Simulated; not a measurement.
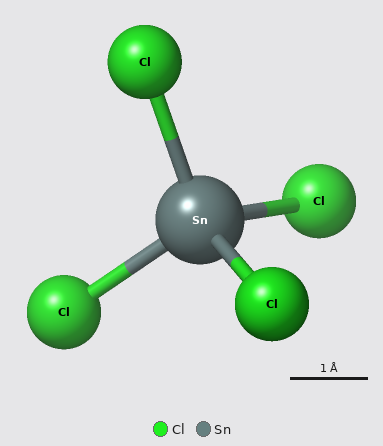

**Figure 1.** The starting structure (ball-and-stick view, seen at a tilt). Sticks mark near contacts. Bond lengths as drawn: Cl–Sn 2.29 Å.

## SnCl4: geometry relaxation

- system: SnCl4
- method: r2SCAN/def2-SVP, RKS, core potentials def2-SVP

The geometry comes from this level: PBE0-D4/def2-TZVP.

### Input file
```yaml
crystal:
  periodic: [false, false, false]
  atoms:
    - {symbol: Cl, position_ang: [-1.096620, -0.161700, 2.000940]}
    - {symbol: Sn, position_ang: [-0.000010, -0.000000, -0.000030]}
    - {symbol: Cl, position_ang: [1.898840, -1.273760, 0.066050]}
    - {symbol: Cl, position_ang: [-1.361990, -0.748170, -1.678550]}
    - {symbol: Cl, position_ang: [0.559780, 2.183620, -0.388420]}
basis:
  gaussian: {orbitals: def2-SVP}
hamiltonian: {xc: r2scan}
relax: {}
```

Run on 1 thread of Arm Neoverse V1, 24 GiB of memory available, shared host.

Launched with:
```bash
dft run run.yaml --threads 1 --pin off --max-ram 3480MiB --events-out events.jsonl --progress --plain --runs-dir runs
```

### Output
```
The last accepted step is kept in runs//last_step.txt (removed where the run ends without a failure and the disk answers)
Functional definition: r2SCAN
  name "r2SCAN"
  parameter k0 = 0.174
  parameter k1 = 0.065
  parameter a1 = 4.9479
  exchange = r2scan_x(k0 = k0, k1 = k1, a1 = a1)
  correlation = r2scan_c
1071 factors; their error is unknown
mean field evaluation 1: about -55909.1035 eV, gradient 2.1e1 eV
mean field evaluation 2: about -55907.4516 eV, gradient 3.3e1 eV
mean field evaluation 4: about -55910.2374 eV, gradient 3.9e-1 eV
mean field evaluation 8: about -55910.1856 eV, gradient 2.5e-3 eV
mean field -55910.18556165 eV, -2054.6614221058 hartree, gradient 1.1e-5 eV, S^2 0.000000; 0 other end points of the search recorded, 0 dependent functions left out
the calculation of the forces begins
reference -55910.18557077 eV, -2054.6614224409 hartree; 45, 45 occupied and 53, 53 virtual orbitals, 1071 factors
relax step   1: F+E_penalty+E_count = -55910.18556165 eV  Δ(F+E_penalty+E_count) = +0.000e0 eV  max|allowed force component| = 6.050e-1 eV/Å  Δτ_max = 0.0000 Å  (24 SCF iters, accepted)
these checks for a lower state are left out or cut short: starts, cluster_reference, orbital_swaps, neighbouring_geometries, increment
1071 factors; their error is unknown
mean field evaluation 16: about -55910.2273 eV, gradient 9.0e-2 eV
mean field -55910.22731821 eV, -2054.6629566309 hartree, gradient 1.4e-5 eV, S^2 0.000000; 0 other end points of the search recorded, 0 dependent functions left out
the calculation of the forces begins
reference -55910.22732731 eV, -2054.6629569654 hartree; 45, 45 occupied and 53, 53 virtual orbitals, 1071 factors
relax step   2: F+E_penalty+E_count = -55910.22731821 eV  Δ(F+E_penalty+E_count) = -4.176e-2 eV  max|allowed force component| = 1.430e-1 eV/Å  Δτ_max = 0.0457 Å  (26 SCF iters, accepted)
these checks for a lower state are left out or cut short: starts, cluster_reference, orbital_swaps, neighbouring_geometries, increment
1071 factors; their error is unknown
mean field -55910.23017600 eV, -2054.6630616527 hartree, gradient 2.7e-5 eV, S^2 0.000000; 0 other end points of the search recorded, 0 dependent functions left out
the calculation of the forces begins
reference -55910.23018510 eV, -2054.6630619874 hartree; 45, 45 occupied and 53, 53 virtual orbitals, 1071 factors
relax step   3: F+E_penalty+E_count = -55910.23017600 eV  Δ(F+E_penalty+E_count) = -2.858e-3 eV  max|allowed force component| = 2.706e-4 eV/Å  Δτ_max = 0.0095 Å  (27 SCF iters, accepted)
1071 factors; their error is unknown
mean field evaluation 32: about -55910.2514 eV, gradient 3.4e0 eV
```

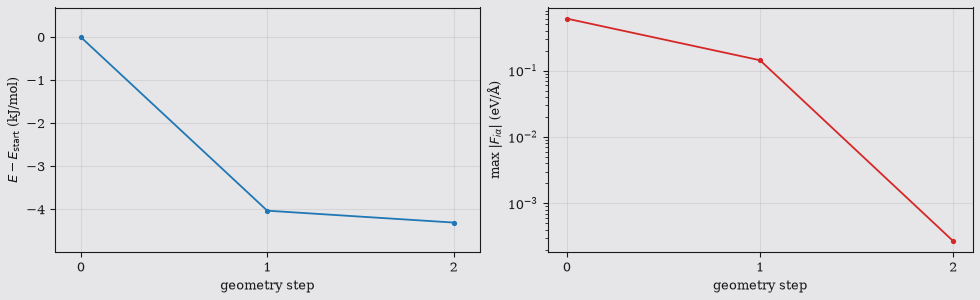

**Figure 2.** Progress of the relaxation, step by step (the first geometry is step 0 here and step 1 in the log).

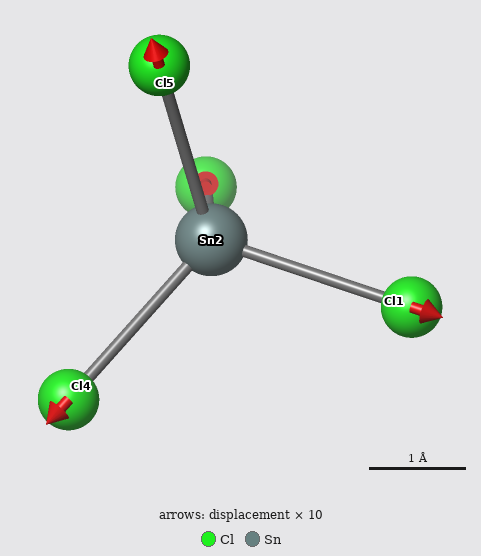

**Figure 3.** The starting structure with the displacements as red arrows, magnified 10 times (ball-and-stick view, seen at a tilt). The two geometries are laid on each other by the best rigid fit. Over 2 geometry steps the energy falls by 4.30 kJ/mol. The largest force component goes from 0.61 to 0.00027 eV/Å. The largest moves after the best rigid fit, 0.036 Å, are those of Cl1, Cl3, Cl4 and Cl5. Sn stays in place. Distances before and after: Cl1–Sn2 2.287 → 2.324 Å. (Atoms are counted from 1 in the order of the input.)

```
mean field -55910.23017600 eV, -2054.6630616527 hartree, gradient 2.7e-5 eV, S^2 0.000000; 1 other end points of the search recorded, 0 dependent functions left out
the calculation of the forces begins
reference -55910.23018510 eV, -2054.6630619874 hartree; 45, 45 occupied and 53, 53 virtual orbitals, 1071 factors
Total energy: -55910.23018510 eV, -2054.6630619874 hartree
Atom 0 at    -1.113959    -0.164257     2.032589 Å, force     0.000141     0.000021    -0.000258 eV/Å
Atom 1 at    -0.000000    -0.000002    -0.000003 Å, force     0.000007     0.000000     0.000021 eV/Å
Atom 2 at     1.928886    -1.293914     0.067104 Å, force    -0.000240     0.000161    -0.000009 eV/Å
Atom 3 at    -1.383559    -0.760008    -1.705132 Å, force     0.000162     0.000089     0.000199 eV/Å
Atom 4 at     0.568632     2.218170    -0.394568 Å, force    -0.000070    -0.000271     0.000047 eV/Å
Dipole moment:    -0.000001     0.000000    -0.000002 e Å
```

### Trajectory as extended XYZ (Å, eV, eV/Å), 3 frames, from step=1 to step=3
```
5
Properties=species:S:1:pos:R:3:forces:R:3 step=1 energy=-55910.18556
Cl   -1.0966   -0.1617    2.0009   -0.3035  -0.0447   0.5538
Sn    0.0000    0.0000    0.0000    0.0004   0.0001   0.0012
Cl    1.8988   -1.2738    0.0660    0.5259  -0.3528   0.0183
Cl   -1.3620   -0.7482   -1.6785   -0.3779  -0.2076  -0.4657
Cl    0.5598    2.1836   -0.3884    0.1551   0.6050  -0.1076
5
Properties=species:S:1:pos:R:3:forces:R:3 step=2 energy=-55910.22732
Cl   -1.1185   -0.1649    2.0409    0.0718   0.0106  -0.1310
Sn    0.0000    0.0000    0.0000    0.0000   0.0000  -0.0001
Cl    1.9367   -1.2992    0.0674   -0.1243   0.0834  -0.0043
Cl   -1.3892   -0.7631   -1.7121    0.0892   0.0490   0.1100
Cl    0.5709    2.2272   -0.3962   -0.0367  -0.1430   0.0254
5
Properties=species:S:1:pos:R:3:forces:R:3 step=3 energy=-55910.23018
Cl   -1.1140   -0.1643    2.0326    0.0001   0.0000  -0.0003
Sn    0.0000    0.0000    0.0000    0.0000   0.0000   0.0000
Cl    1.9289   -1.2939    0.0671   -0.0002   0.0002   0.0000
Cl   -1.3836   -0.7600   -1.7051    0.0002   0.0001   0.0002
Cl    0.5686    2.2182   -0.3946   -0.0001  -0.0003   0.0000
```

### Summary

| quantity | value |
| --- | --- |
| outcome | converged |
| total energy | −2054.663062 hartree |
| basis functions | 98 |
| largest force | 0.000 eV/Å |
| SCF solution under orbital rotations | stable |
| dipole moment | 0.00 D |
| wall time | 37 s |
| peak memory | 0.16 GiB |
